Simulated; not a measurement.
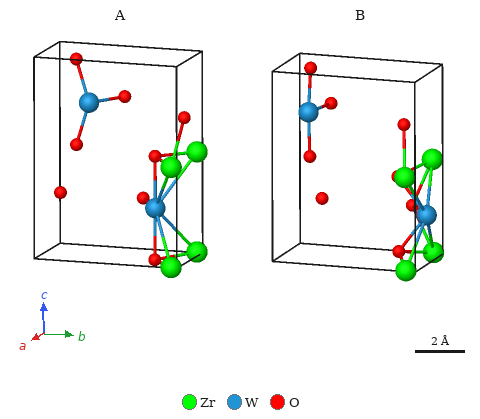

Two geometries of solid ZrWO$_{4}$ (a generated structure, set up in P1) (coarse preliminary run), drawn at one scale. One is the start of a relaxation, the other its converged end. Style: ball-and-stick. Shown: the cell of the calculation, slightly off an axis.

Method: DFT PBE, scalar-relativistic, plane waves, PAW. Set-up: plane-wave cutoff 420 eV; k-point mesh 4 × 4 × 2; occupations gaussian; smearing width 0.1 eV; no spin polarisation; cell and atoms relaxed; force threshold 0.04 eV/Å; at most 70 steps.

> Which geometry has the lower energy?

Structure A is the relaxed one. An O atom moves most relative to the cell: 1.44 Å along +b. By element the largest moves are O 1.44 Å, W 1.40 Å, Zr 0.21 Å. The drawn cell changes as follows: a 3.802 → 3.239 Å (−14.8 %), b 6.319 → 6.225 Å (−1.5 %), c 8.004 → 8.496 Å (+6.1 %), β 89.8° → 90.0°, γ 85.8° → 89.8°; the volume changes by −10.7 %. Among the contacts that change: O–W 2.422 → 3.716 Å, O–W 3.451 → 2.212 Å, O–W 2.468 → 3.690 Å, O–Zr 2.721 → 3.751 Å. New bonds form: O–W (3.45 → 2.21 Å). Bonds break: O–Zr (2.14 → 3.16 Å), O–Zr (2.15 → 3.15 Å). Among the angles between lasting bonds that change: Zr–O–Zr 107.0° → 165.9°, W–O–W 156.8° → 116.8°, W–O–W 119.2° → 93.8°. The space group stays P1 (No. 1). Over 21 accepted moves (23 points after the start) the energy falls by 311 meV per atom. The largest force component goes from 0.79 to 0.023 eV/Å. The pressure goes from 1.15 to −0.02 GPa. The SCF was repeated twice at an unchanged geometry on a basis and grid sized afresh for the cell, which shifted the energy by 0.4 meV per atom at most.

Limits of the set-up: the k-point mesh is coarse for a cell with partly filled bands.

Timing: the PBE cell relaxation behind this (12 atoms in its input) took 5.5 min of wall time on one thread of Intel Xeon 6975P-C (Granite Rapids), with a peak memory of 0.63 GiB. The command was `dft run input.yaml --threads 1 --pin off --max-ram 2560MiB --backend cpu --events-out ev --progress --plain --runs-dir out`. The host was shared, so the time is rough. The program was a development build.
